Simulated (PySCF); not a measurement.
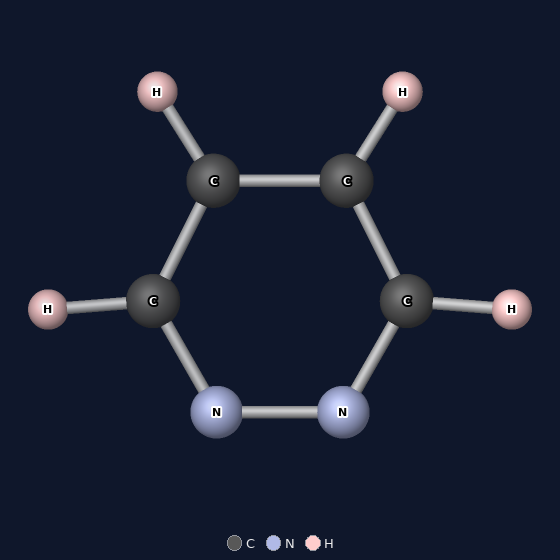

Structure of C₄H₄N₂, SMILES c1ccnnc1.

Simulated rotational absorption lines between 20 and 120 GHz at 40 K: rigid rotor with the equilibrium constants and dipole of one optimised conformer (PBE0-D3(BJ)/def2-SVP, PySCF 2.14.0), commonest isotopes; no centrifugal distortion, hyperfine structure, internal rotation or nuclear-spin weights; lines within 1 MHz of each other are summed.

Question: What are the rotational constants, and what kind of rotor is it?

Answer: Rotational constants A, B, C = 6.286, 6.013, 3.073 GHz; Ray's κ = 0.83, an asymmetric top on the oblate side.

Question: Which dipole components drive the lines?

Answer:
|μa|, |μb|, |μc| = 4.11, 0.00, 0.00 D; a-type lines carry 100 % of the intensity in this range.

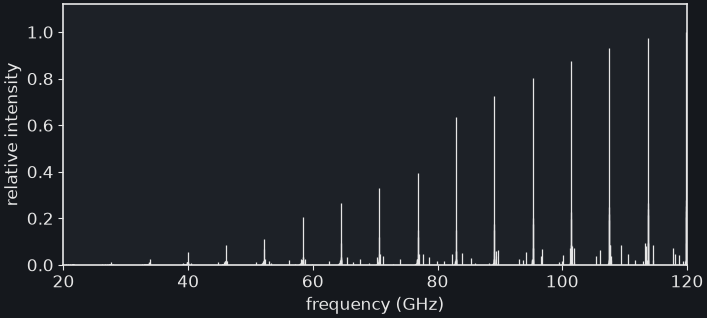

Caveats: coarse grid, loose stop and no frequency check, small forces are noise and the end may be a saddle.

The PBE0-D3(BJ)/def2-SVP geometry optimisation behind this (10 atoms in its input) needed 36 s (wall time) on one thread of Arm Neoverse V1, with a peak memory of 0.42 GiB. The host was shared, so the time is rough.
